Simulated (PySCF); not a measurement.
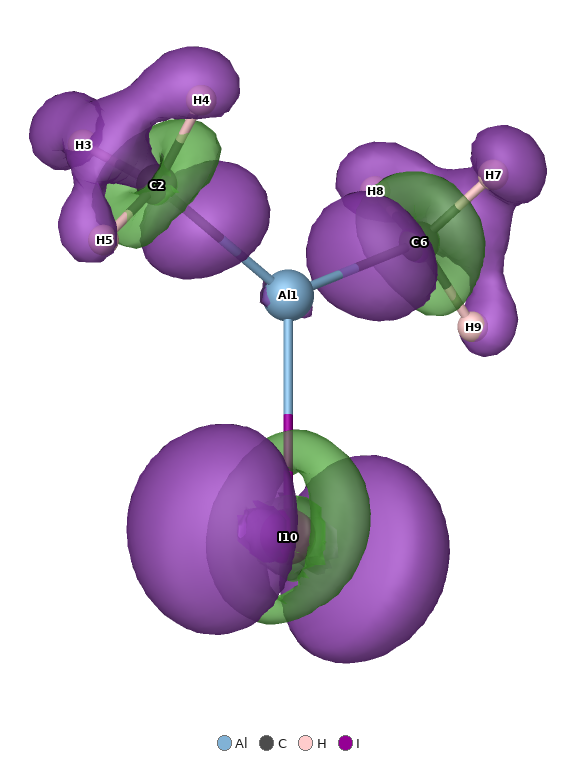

AlMe2I (C$_{2}$H$_{6}$AlI). Fukui function f⁻ = ρ(N) − ρ(N−1) at fixed geometry, surfaces at ±0.02 e/Å³ (purple positive, green negative).

Level of theory: PBE/def2-SVPD (PySCF), at a geometry from GFN2-xTB. Core potentials replace the inner electrons of I; spin–orbit coupling isn't included. No frequency check shows the geometry to be a minimum.

The calculation's input:

```python
import numpy as np
from pyscf import gto, scf, dft
from pyscf.scf import atom_ks, atom_hf
from scipy.linalg import block_diag

def solve(mol, dm0=None, hcore=None):
    mf = (dft.UKS if mol.spin else dft.RKS)(mol, xc='pbe')
    mf.grids.level = 3
    mf = mf.density_fit(auxbasis='def2-universal-jkfit')
    mf.conv_tol, mf.max_cycle = 1e-8, 80
    if hcore is not None:
        mf.get_hcore = lambda *args: hcore
    mf.kernel(dm0)
    if not mf.converged:
        mf = mf.newton().run(mf.mo_coeff, mf.mo_occ, max_cycle=30)
    assert mf.converged, 'SCF not converged'
    return mf

mol = gto.M(atom='''
Al    -1.40479     0.00005    -0.00065
C     -2.26804    -1.78659     0.00066
H     -2.83324    -1.98023    -0.91786
H     -2.98048    -1.90863     0.82392
H     -1.53116    -2.59474     0.09398
C     -2.26842     1.78633     0.00002
H     -2.83348     1.97985     0.91865
H     -2.98105     1.90822    -0.82310
H     -1.53174     2.59463    -0.09345
I      1.13532     0.00003     0.00004
''', basis='def2-svpd', ecp={'I': 'def2-svpd'}, charge=0, spin=0, verbose=4)
mf = solve(mol)
out = dict(e0=mf.e_tot, dm0=mf.make_rdm1(), c=mf.mo_coeff, occ=mf.mo_occ, eps=mf.mo_energy)
for name, dq, spin in [('cation', 1, 1), ('anion', -1, 1)]:
    ion = mol.copy().set(charge=mol.charge + dq, spin=spin).build()
    mi = solve(ion)
    if spin and dq > 0 and mol.nao < 130:
        c, _, stable, _ = mi.stability(return_status=True)
        if not stable:
            mi = solve(ion, mi.make_rdm1(c, mi.mo_occ))
    print(name, 'vertical energy change / eV', (mi.e_tot - mf.e_tot) * 27.211386)
    out.update({'e_' + name: mi.e_tot, 'dm_' + name: mi.make_rdm1(), 's2_' + name: mi.spin_square()[0], 'eps_' + name: mi.mo_energy, 'occ_' + name: mi.mo_occ})
# spherically averaged free atoms, for the promolecule
atom_ks.AtomSphAverageRKS.init_guess_by_vsap = lambda self, mol=None: self.init_guess_by_minao(mol)  # core potentials
atm = atom_ks.get_atm_nrks(mol, xc='pbe')
pro = block_diag(*[(atm[a[0]][2] * atm[a[0]][3]) @ atm[a[0]][2].T for a in mol._atom])
np.savez('result.npz', pro=pro, **out)
```

Command:

```sh
OMP_NUM_THREADS=1 python input.py
```

The run took 14 min on 1 thread of Intel(R) Xeon(R) Processor @ 2.50GHz (Skylake/Cascade Lake), on a shared host, peak memory 0.72 GiB.

Partitions, critical points and surface values were worked out afterwards from this run's density.

On which atoms does the density change most on removal of an electron?

Answer. f⁻ (Hirshfeld-condensed) is largest on I10 (0.49); the vertical ionisation energy is 8.95 eV (the stability of the cation's solution wasn't checked). Condensed values hint at sites of electrophilic attack but needn't mark the atom that reacts. Orbital relaxation makes it negative in places (0.14 e in all).
